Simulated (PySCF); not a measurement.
C₅H₁₂BNSi₂

```xyz
21

Si    2.6442   -1.6216    0.0165
N     1.4889   -0.2967   -0.0883
Si    2.0845    1.2406   -0.7111
B     0.1503   -0.4734    0.3030
C    -0.9393    0.7018    0.1929
C    -1.6892    0.3099   -1.0316
C    -2.9213   -0.1100   -0.6845
C    -3.0924    0.0518    0.7321
C    -1.9633    0.5661    1.2549
H     1.9811   -2.7831    0.5956
H     3.1143   -1.9047   -1.3421
H     3.7452   -1.1660    0.8694
H     1.2672    1.6490   -1.8539
H     2.0436    2.2283    0.3709
H     3.4655    1.0216   -1.1408
H    -0.2072   -1.5220    0.6863
H    -0.4721    1.6840    0.1433
H    -1.2599    0.3254   -2.0174
H    -3.6806   -0.4900   -1.3460
H    -3.9942   -0.1962    1.2642
H    -1.7742    0.8022    2.2868
```

Geometry: GFN2-xTB.

These are results of PBE0/6-31G*, SCF density, gas phase, non-relativistic in PySCF 2.14.0, not measurements.

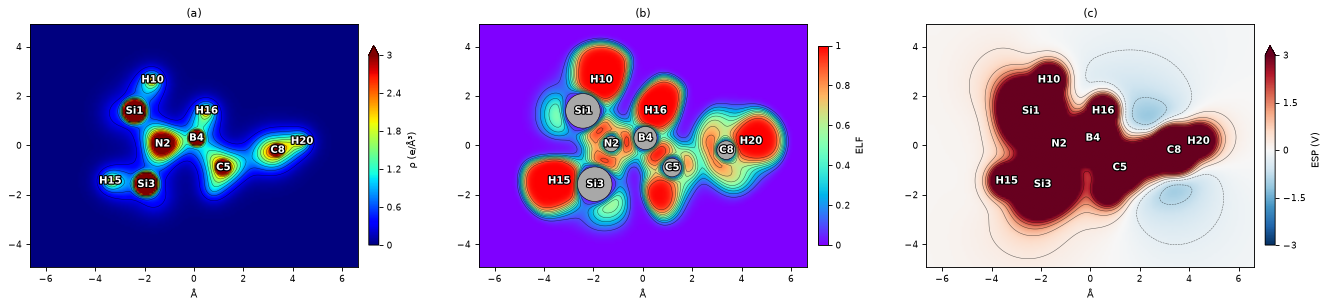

Figure 1. (a) total electron density; (b) ELF; (c) molecular electrostatic potential on the plane of atoms N2, B4 and C5. Grey discs cover the atomic cores in the ELF map.

Question: Interpret the plot.

Answer:
- Atoms in the plane: Si, N, B, C and H.
- B–N (1.41 Å): ρ is about 1.9 e/Å³ halfway; the ELF peaks at about 0.95 between the atoms (a polar covalent bond).
- C–B (1.61 Å): ρ at the midpoint is about 1.3 e/Å³; the ELF peaks at about 0.95 between the atoms (a shared electron pair).
- Si–N (1.76 Å): the density is about 1 e/Å³ at the midpoint; the ELF peaks at about 0.90 between the atoms (a polar covalent bond).
- C–H (1.08 Å): the density is about 2 e/Å³ at the midpoint; the ELF climbs to about 1 towards the hydrogen, as it does in any bond to H; a covalent bond by its length.
- In this plane, outside the dense part of the molecule, the potential is most negative (−1.1 V) near C8.

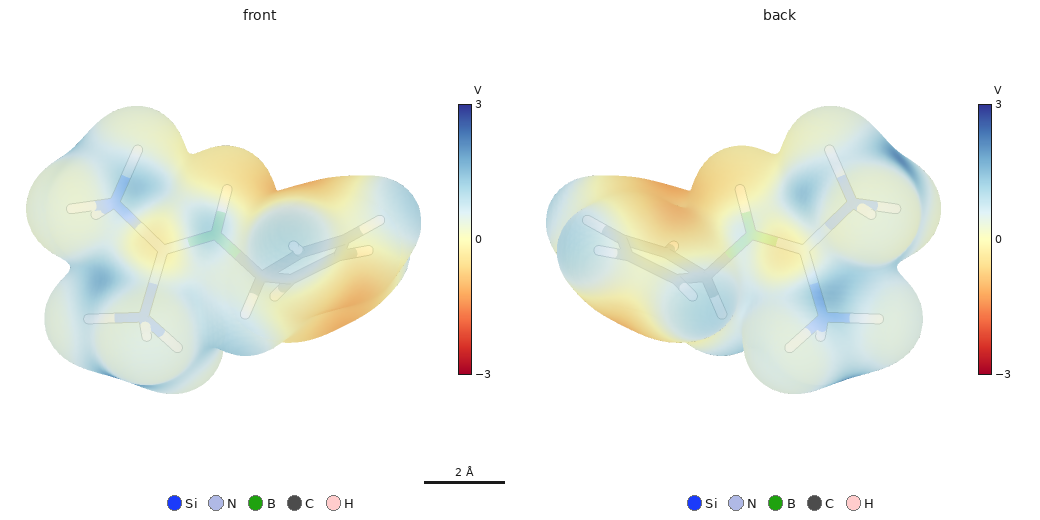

Figure 2. The electrostatic potential painted on the density surface at 0.004 e/bohr³, seen from the front and from behind; red is negative and blue positive.

Question: Describe the electrostatic potential map.

Answer: The most negative region (about −1.0 V) lies over the π face of C6, C7, C8 and C9, the most positive (about +1.9 V) over Si1 and Si3.

The PBE0/6-31G* NMR shielding run behind this (21 atoms in its input) took 36 s of wall time on one thread of AMD EPYC 7B13, with a peak memory of 0.85 GiB. The host was shared with other jobs.
